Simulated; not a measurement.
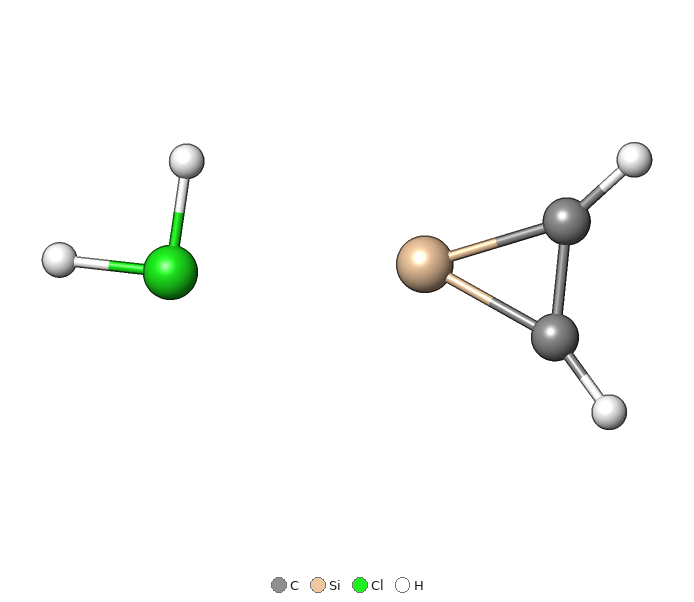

Charge +1, singlet. The computed structure is the end point of a PBE-D4/def2-SVP optimisation. No frequency run is at hand to confirm it as a minimum. Method: RKS PBE-D4/def2-SVP.

**What is the dispersion correction?**

−13.1 kJ/mol.

Time and hardware: the run behind this (8 atoms in its input) took 31 s on 2 threads of Intel Xeon Platinum 8488C. The host was shared, so the time is rough. The program was a development build.
